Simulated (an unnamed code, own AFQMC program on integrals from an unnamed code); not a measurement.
# Ge2 (triplet): AFQMC on the coupled-cluster ladder at distance Ge1–Ge2 = 5.219 Å, cc-pVDZ, part 2 of 2

unnamed code, Gaussian basis, and an in-house AFQMC program on its integrals; all values are calculated; cc-pVDZ, frozen cores. The steps go on from the part before.

**11. Phaseless AFQMC, single-determinant trial on UHF (settings varied)**

It reads the integrals that the CCSD(T) run on this determinant wrote.

On the command line:

```console
$ afqmc ham --method phaseless --trial hf --walkers 20 --populations 1 --least-time 40 --time-step 0.02 --steps-per-block 25 --equilibration-blocks 20 --max-blocks 120 --target-error 0.00136 --factor-cut 0.001 --start spin_pure --seed 8069 --release-times 0.5,1,2 --release-step 0.05 --release-every 2 --taylor-order 8
```

What it wrote:

```text
orbitals 26  electrons 5 3  factors 103 of 658
reference energy -4150.57000702 Eh
CCSD correlation -0.11431843 Eh in 18 cycles, weight of the determinant in the CISD state 0.8176
energy of the start -4150.570376 Eh
 block  time / (1/Eh)  mean weight  energy / Eh
     1     0.500  1.0062  -4150.610164
     2     1.000  1.0018  -4150.651541
     3     1.500  1.0096  -4150.652328
     4     2.000  1.0067  -4150.667099
     5     2.500  0.9952  -4150.667208
     6     3.000  1.0063  -4150.679706
     7     3.500  0.9979  -4150.658903
     8     4.000  0.9980  -4150.661814
     9     4.500  0.9988  -4150.663711
    10     5.000  1.0042  -4150.685818
    13     6.500  0.9730  -4150.675020
    16     8.000  1.0033  -4150.695814
    19     9.500  1.0052  -4150.680159
    22    11.000  1.0075  -4150.667945
    25    12.500  1.0102  -4150.685942
    28    14.000  1.0119  -4150.662309
    31    15.500  0.9965  -4150.696789
    34    17.000  0.9930  -4150.696118
    37    18.500  0.9908  -4150.664714
    40    20.000  1.0096  -4150.660170
    43    21.500  1.0192  -4150.662929
    46    23.000  0.9975  -4150.657958
    49    24.500  1.0044  -4150.677815
    52    26.000  0.9991  -4150.624964
    55    27.500  0.9870  -4150.645027
    58    29.000  0.9987  -4150.638955
    61    30.500  1.0012  -4150.652382
    64    32.000  0.9783  -4150.665815
    67    33.500  1.0012  -4150.666966
    70    35.000  0.9944  -4150.696716
    73    36.500  1.0102  -4150.672813
    76    38.000  1.0077  -4150.707815
    79    39.500  1.0169  -4150.700527
    82    41.000  0.9961  -4150.676143
    85    42.500  0.9944  -4150.663545
    88    44.000  0.9994  -4150.686359
    91    45.500  0.9897  -4150.657022
    94    47.000  1.0007  -4150.691515
    97    48.500  1.0017  -4150.655720
   100    50.000  1.0100  -4150.658887
   103    51.500  0.9759  -4150.694531
   106    53.000  0.9917  -4150.669692
   109    54.500  1.0001  -4150.654056
   112    56.000  1.0169  -4150.687465
   115    57.500  1.0023  -4150.643739
   118    59.000  1.0028  -4150.669660
   121    60.500  1.0059  -4150.661184
   124    62.000  0.9998  -4150.671108
   127    63.500  1.0000  -4150.672462
   130    65.000  1.0090  -4150.670205
   133    66.500  1.0054  -4150.678617
   136    68.000  0.9950  -4150.659670
   139    69.500  1.0039  -4150.674380
blocks merged  error / Eh  count
     1  0.001704  120
     2  0.002165  60
     4  0.002590  30
     8  0.003378  15
released: time / (1/Eh)  energy / Eh  error  mean overlap
  0.50  -4150.673178  0.003218  0.9950
  1.00  -4150.676943  0.003407  0.9810
  2.00  -4150.679328  0.003921  0.9927
energy -4150.669225 +/- 0.002590 Eh
```

Energy -112945.4635 ± 0.0705 eV. Caveats: constraint bias not in the error; error above the target; large difference. The error still grows with block length (0.0589 to 0.0919 eV), so the bar may be too small.

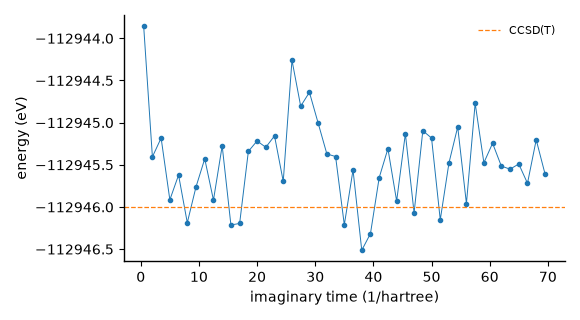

Block energies along the walk.

**12. Phaseless AFQMC, single-determinant trial on UHF (settings varied)**

It reads the integrals that the CCSD(T) run on this determinant wrote.

On the command line:

```console
$ afqmc ham --method phaseless --trial hf --walkers 20 --populations 1 --least-time 40 --time-step 0.04 --steps-per-block 10 --equilibration-blocks 8 --max-blocks 100 --target-error 0.00136 --factor-cut 1e-05 --start spin_pure --seed 2111 --taylor-order 6
```

What it wrote:

```text
orbitals 26  electrons 5 3  factors 147 of 658
reference energy -4150.57000702 Eh
CCSD correlation -0.11437188 Eh in 18 cycles, weight of the determinant in the CISD state 0.8169
energy of the start -4150.570375 Eh
 block  time / (1/Eh)  mean weight  energy / Eh
     1     0.400  1.0013  -4150.609700
     2     0.800  1.0106  -4150.621670
     3     1.200  1.0101  -4150.632201
     4     1.600  0.9881  -4150.667984
     5     2.000  1.0025  -4150.643619
     6     2.400  0.9982  -4150.667211
     7     2.800  1.0093  -4150.663496
     8     3.200  0.9931  -4150.678666
     9     3.600  1.0002  -4150.706728
    10     4.000  1.0099  -4150.685557
    11     4.400  0.9968  -4150.695724
    13     5.200  0.9985  -4150.673803
    15     6.000  0.9799  -4150.640883
    17     6.800  0.9996  -4150.675598
    19     7.600  0.9818  -4150.671256
    21     8.400  1.0222  -4150.659417
    23     9.200  0.9965  -4150.665354
    25    10.000  1.0210  -4150.721429
    27    10.800  1.0216  -4150.687548
    29    11.600  0.9934  -4150.671584
    31    12.400  0.9979  -4150.663905
    33    13.200  0.9966  -4150.654916
    35    14.000  0.9939  -4150.663010
    37    14.800  0.9950  -4150.669711
    39    15.600  1.0091  -4150.661427
    41    16.400  1.0305  -4150.666806
    43    17.200  0.9926  -4150.684285
    45    18.000  0.9765  -4150.665166
    47    18.800  1.0111  -4150.728629
    49    19.600  0.9617  -4150.715989
    51    20.400  0.9917  -4150.692212
    53    21.200  0.9916  -4150.686647
    55    22.000  1.0223  -4150.688191
    57    22.800  1.0122  -4150.684560
    59    23.600  1.0062  -4150.676362
    61    24.400  1.0229  -4150.709279
    63    25.200  0.9924  -4150.689630
    65    26.000  0.9967  -4150.709414
    67    26.800  0.9895  -4150.669060
    69    27.600  0.9960  -4150.682100
    71    28.400  1.0027  -4150.683275
    73    29.200  1.0207  -4150.736886
    75    30.000  1.0090  -4150.643945
    77    30.800  0.9970  -4150.662409
    79    31.600  0.9278  -4150.697443
    81    32.400  1.0073  -4150.672926
    83    33.200  1.0233  -4150.696643
    85    34.000  0.9604  -4150.668747
    87    34.800  1.0240  -4150.675082
    89    35.600  1.0116  -4150.644831
    91    36.400  0.9698  -4150.666276
    93    37.200  1.0122  -4150.677974
    95    38.000  0.9413  -4150.712539
    97    38.800  1.0008  -4150.678257
    99    39.600  0.9824  -4150.642026
   101    40.400  1.0164  -4150.663455
   103    41.200  1.0085  -4150.657287
   105    42.000  1.0131  -4150.675613
   107    42.800  1.0098  -4150.669429
blocks merged  error / Eh  count
     1  0.002615  100
     2  0.003171  50
     4  0.003644  25
     8  0.004782  12
energy -4150.678705 +/- 0.003644 Eh
```

Hardware: 1 thread of Intel Xeon Platinum 8259CL at 2.50GHz (Skylake/Cascade Lake), shared host.

Energy -112945.7214 ± 0.0992 eV. Caveats: constraint bias not in the error; error above the target; large difference. The error still grows with block length (0.0863 to 0.1301 eV), so the bar may be too small.

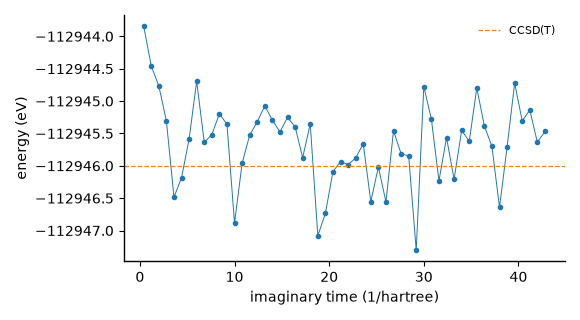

Block energies along the walk.

**13. All levels side by side**

On the UHF determinant, counted from CCSD(T) (a yardstick, not exact):

```
                                                           level   energy (eV)  from CCSD(T) (kcal/mol)  statistical error (kcal/mol)
                                                              HF  -112942.7636                   +74.73                                       
                                                             MP2  -112944.8448                   +26.74                                       
                                                            CCSD  -112945.8759                    +2.96                                       
                                                         CCSD(T)  -112946.0042                     0.00                                       
             Phaseless AFQMC, CISD trial, step 0.005, 70 walkers  -112945.9698                    +0.79                          0.27
Phaseless AFQMC, single-determinant trial, step 0.02, 20 walkers  -112945.4635                   +12.47                          1.63
Phaseless AFQMC, single-determinant trial, step 0.04, 20 walkers  -112945.7214                    +6.52                          2.29
```

The functionals' totals stand on their own zeros and serve differences with other points: PBE -113012.717 eV; r2SCAN -113029.012 eV; PBE0 -113015.553 eV; B3LYP -113032.478 eV; wB97M-V -113023.844 eV; B2PLYP -113007.352 eV.

**14. Results**

This closing draws on all 2 parts.

| quantity | value |
| --- | --- |
| Phaseless AFQMC, CISD trial on UHF from CCSD(T) | +0.79 ± 0.27 kcal/mol |

What this shows: On UHF the phaseless walk with the CISD trial lies +0.79 kcal/mol from CCSD(T), within three error bars. Error bars are statistical and leave out the constraint, the time step and what remains of the start.
